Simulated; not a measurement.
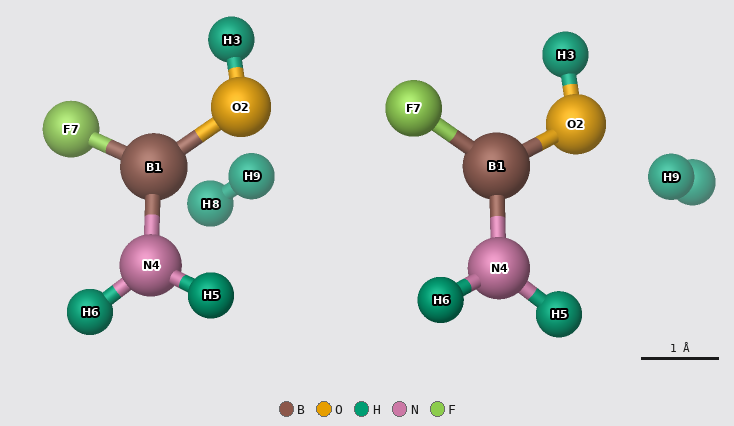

Two geometries of BNH5OF, drawn at one scale. One is the start of a relaxation, the other its converged end. The picture is a ball-and-stick view, seen from a free direction.

Level of theory: RHF/def2-SVP. Settings: no spin polarisation; force threshold 0.03 eV/Å; at most 50 steps.

Which geometry has the lower energy?

Answer. The right one is the relaxed one. The run was meant to prepare an end point of a later path (reaction) calculation, from a guessed geometry; whether the relaxed structure still is that end point isn't judged here. After 37 accepted moves (38 points after the start) the energy has fallen by 0.276 eV. Largest force component: 1.2 eV/Å at the start, 0.018 eV/Å at the end. The line search rejected the trial step at point 16 of the run, counted from 0. The forces were under the threshold at step 14 (counted from 0), but the run went on from there. The atom that moves furthest after the best rigid fit is H8 (1.92 Å). Largest moves by element: H 1.92 Å, F 1.35 Å, O 0.59 Å, B 0.53 Å, N 0.39 Å. Near-neighbour distances that change, for instance: H8–H9 0.710 → 0.747 Å, B1–O2 1.378 → 1.354 Å. Cost: 55 s on 1 thread of Arm Neoverse V2, on a shared host, peak memory 0.14 GiB.

Limits of the set-up: the start holds two separate molecules, 2.2 Å apart at their closest, whose relative position is a soft coordinate and is computed without a dispersion correction; Hartree-Fock leaves out electron correlation.
